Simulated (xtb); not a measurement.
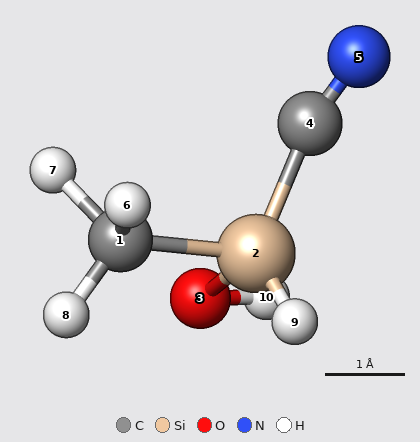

The input geometry (ball-and-stick view, seen at a tilt; atoms are numbered from 1 in the order of the input). Bond lengths as drawn: C–H 1.22 to 1.32 Å, C–N 1.07 Å, C–Si 1.83 to 1.85 Å, H–O 1.06 Å, H–Si 1.16 Å and O–Si 1.80 Å.

# Run report: C2H5NOSi, geometry relaxation (part 1 of 3)

- system: C2H5NOSi, SMILES C[SiH](O)C#N
- method: GFN0-xTB (xtb 6.7.1)

### Log
```
* xtb version 6.7.1
   ID    Z sym.   atoms
    1    6 C      1, 4
    2   14 Si     2
    3    8 O      3
    4    7 N      5
    5    1 H      6-10

           -------------------------------------------------
          |                Calculation Setup                |
           -------------------------------------------------

          program call               : xtb start.xyz --opt --gfn0 --molden --cycles 100 --input xtb.inp
          coordinate file            : start.xyz
          omp threads                :                     1

########################################################################
[WARNING] Please study the warnings concerning your input carefully
-1- prog_main_parseArguments: The use of '--gfn0' is discouraged, please use '--gfn 0' next time
########################################################################

           -------------------------------------------------
          |                 G F N 0 - x T B                 |
           -------------------------------------------------

      * Hamiltonian:
        H0-scaling (s, p, d)           2.000000    2.486800    2.270000
        zeta-weighting                 1.000000
      * Dispersion:
        s8                             2.850000
        a1                             0.800000
        a2                             4.600000
        s9                             0.000000
      * Repulsion:
        kExp                           1.500000
        rExp                           1.000000
      * Coulomb:
        alpha                          0.000000
        third order                    atomic
        anisotropic                    false
      * Polar bond correction:
        rad-shift                      0.053700
        strength                      -0.012900
        en-exp                         3.484700
        en-scale                       0.509700

          ...................................................
          :                      SETUP                      :
          :.................................................:
          :  # basis functions                  36          :
          :  # atomic orbitals                  35          :
          :  # shells                           21          :
          :  # electrons                        28          :
          :  electronic temp.          300.0000000     K    :
          :  accuracy                    1.0000000          :
          :  -> integral cutoff          0.2500000E+02      :
          :  -> integral neglect         0.1000000E-07      :
          ...................................................
  Checking positiv definite overlap ...  done.

         #    Occupation            Energy/Eh            Energy/eV
      -------------------------------------------------------------
         1        2.0000           -0.7306453             -19.8819
       ...           ...                  ...                  ...
         8        2.0000           -0.5119035             -13.9296
         9        2.0000           -0.5109793             -13.9045
        10        2.0000           -0.5015447             -13.6477
        11        2.0000           -0.4658848             -12.6774
        12        2.0000           -0.4447151             -12.1013
        13        2.0000           -0.4417574             -12.0208
        14        2.0000           -0.4330154             -11.7830 (HOMO)
        15                         -0.2724951              -7.4150 (LUMO)
        16                         -0.2668748              -7.2620
        17                         -0.2050095              -5.5786
        18                         -0.1921143              -5.2277
        19                         -0.1716699              -4.6714
       ...                                ...                  ...
        35                          2.0433193              55.6015
      -------------------------------------------------------------
                  HL-Gap            0.1605203 Eh            4.3680 eV
             Fermi-level            0.0000000 Eh            0.0000 eV

 EHT (total)                   0 d,  0 h,  0 min,  0.002 sec
 EHT setup                      ...        0 min,  0.000 sec (  2.184%)
 Coordination number            ...        0 min,  0.000 sec (  1.060%)
 EEQ model density              ...        0 min,  0.000 sec (  1.400%)
 D4 Dispersion                  ...        0 min,  0.000 sec (  4.738%)
 Integral evaluation            ...        0 min,  0.000 sec ( 26.278%)
 Cholesky factorization         ...        0 min,  0.000 sec (  1.976%)
 Zeroth order Hamiltonian       ...        0 min,  0.000 sec ( 16.778%)
 Gradient calculation           ...        0 min,  0.001 sec ( 40.642%)

         :::::::::::::::::::::::::::::::::::::::::::::::::::::
         ::                     SUMMARY                     ::
         :::::::::::::::::::::::::::::::::::::::::::::::::::::
         :: total energy             -14.865090433600 Eh    ::
         :: gradient norm              0.538186817110 Eh/a0 ::
         :: HOMO-LUMO gap              4.367980363005 eV    ::
         ::.................................................::
         :: H0 energy                -15.031070961408 Eh    ::
         :: repulsion energy           0.310386533909 Eh    ::
         :: electrostat energy        -0.134496474512 Eh    ::
         :: -> Gsolv                   0.000000000000 Eh    ::
         ::    -> Gsasa                0.000000000000 Eh    ::
         ::    -> Gshift               0.000000000000 Eh    ::
         :: dispersion energy         -0.002501574464 Eh    ::
         :: short-range corr.         -0.007407957125 Eh    ::
         :: add. restraining           0.000000000000 Eh    ::
         :: total charge              -0.000000000000 e     ::
         :::::::::::::::::::::::::::::::::::::::::::::::::::::

      -----------------------------------------------------------
     |                   =====================                   |
     |                        A N C O P T                        |
     |                   =====================                   |
     |               Approximate Normal Coordinate               |
     |                Rational Function Optimizer                |
      -----------------------------------------------------------

          ...................................................
          :                      SETUP                      :
          :.................................................:
          :   optimization level            normal          :
          :   max. optcycles                   100          :
          :   ANC micro-cycles                  20          :
          :   degrees of freedom                24          :
          :.................................................:
          :   RF solver                   davidson          :
          :   write xtbopt.log                true          :
          :   linear?                        false          :
          :   energy convergence         0.5000000E-05 Eh   :
          :   grad. convergence          0.1000000E-02 Eh/α :
          :   maximum RF displ.          1.0000000          :
          :   Hlow (freq-cutoff)         0.1000000E-01      :
          :   Hmax (freq-cutoff)         5.0000000          :
          :   S6 in model hess.         20.0000000          :
          ...................................................

generating ANC from exact Hessian ...
Using Lindh-Hessian
 Shifting diagonal of input Hessian by    9.6002640374725067E-003
 Lowest  eigenvalues of input Hessian
    0.000000    0.000000    0.000000    0.000000    0.000000    0.000000
    0.010000    0.010354    0.017239    0.019648    0.021570    0.029619
    0.032912    0.037747    0.042641    0.043809    0.060879    0.073486
 Highest eigenvalues
    0.623587    0.840986    0.959076    1.031079    1.710050    2.797472

........................................................................
.............................. CYCLE    1 ..............................
........................................................................
     Diagonalization            ...        0 min,  0.000 sec
 * total energy  :   -14.8650904 Eh     change        0.0000000E+00 Eh
   gradient norm :     0.5381868 Eh/α   predicted     0.0000000E+00 (   0.00%)
   displ. norm   :     0.3895414 α      lambda       -0.1693364E+00
   maximum displ.:     0.2271760 α      in ANC's #17, #23, #20, ...

........................................................................
.............................. CYCLE    2 ..............................
........................................................................
     Diagonalization            ...        0 min,  0.000 sec
 * total energy  :   -14.9666064 Eh     change       -0.1015160E+00 Eh
   gradient norm :     0.1504100 Eh/α   predicted    -0.9751599E-01 (  -3.94%)
   displ. norm   :     0.3477441 α      lambda       -0.4201320E-01
   maximum displ.:     0.1485942 α      in ANC's #16, #20, #15, ...

........................................................................
.............................. CYCLE    3 ..............................
........................................................................
     Diagonalization            ...        0 min,  0.000 sec
 * total energy  :   -14.9915164 Eh     change       -0.2490997E-01 Eh
   gradient norm :     0.0758149 Eh/α   predicted    -0.2354684E-01 (  -5.47%)
   displ. norm   :     0.3059205 α      lambda       -0.1052265E-01
   maximum displ.:     0.1506126 α      in ANC's #10, #6, #5, ...

........................................................................
.............................. CYCLE    4 ..............................
........................................................................
     Diagonalization            ...        0 min,  0.000 sec
 * total energy  :   -14.9967177 Eh     change       -0.5201283E-02 Eh
   gradient norm :     0.0506077 Eh/α   predicted    -0.5753716E-02 (  10.62%)
   displ. norm   :     0.2660485 α      lambda       -0.7455029E-02
   maximum displ.:     0.1776298 α      in ANC's #7, #3, #4, ...

........................................................................
.............................. CYCLE    5 ..............................
........................................................................
     Diagonalization            ...        0 min,  0.000 sec
 * total energy  :   -14.9992737 Eh     change       -0.2556044E-02 Eh
   gradient norm :     0.0306599 Eh/α   predicted    -0.3991354E-02 (  56.15%)
   displ. norm   :     0.1874015 α      lambda       -0.2750768E-02
   maximum displ.:     0.1022481 α      in ANC's #7, #8, #4, ...

........................................................................
.............................. CYCLE    6 ..............................
........................................................................
     Diagonalization            ...        0 min,  0.000 sec
 * total energy  :   -15.0004891 Eh     change       -0.1215367E-02 Eh
   gradient norm :     0.0205452 Eh/α   predicted    -0.1423686E-02 (  17.14%)
   displ. norm   :     0.0925215 α      lambda       -0.1084378E-02
   maximum displ.:     0.0503877 α      in ANC's #8, #10, #3, ...

........................................................................
.............................. CYCLE    7 ..............................
........................................................................
     Diagonalization            ...        0 min,  0.000 sec
 * total energy  :   -15.0010661 Eh     change       -0.5770598E-03 Eh
   gradient norm :     0.0122881 Eh/α   predicted    -0.5468317E-03 (  -5.24%)
   displ. norm   :     0.0868833 α      lambda       -0.5462567E-03
   maximum displ.:     0.0414574 α      in ANC's #2, #16, #10, ...

........................................................................
.............................. CYCLE    8 ..............................
........................................................................
     Diagonalization            ...        0 min,  0.000 sec
 * total energy  :   -15.0014626 Eh     change       -0.3964624E-03 Eh
   gradient norm :     0.0107798 Eh/α   predicted    -0.2751889E-03 ( -30.59%)
   displ. norm   :     0.1542579 α      lambda       -0.6524262E-03
   maximum displ.:     0.0675995 α      in ANC's #3, #16, #5, ...
```

The xtb run behind this (10 atoms in its input) took 0.05 s of wall time on one thread of Arm Neoverse V2. The command was `xtb start.xyz --opt --gfn0 --molden --cycles 100 --input xtb.inp > out.txt 2> xtb.err`. The host was shared, so the time is rough.
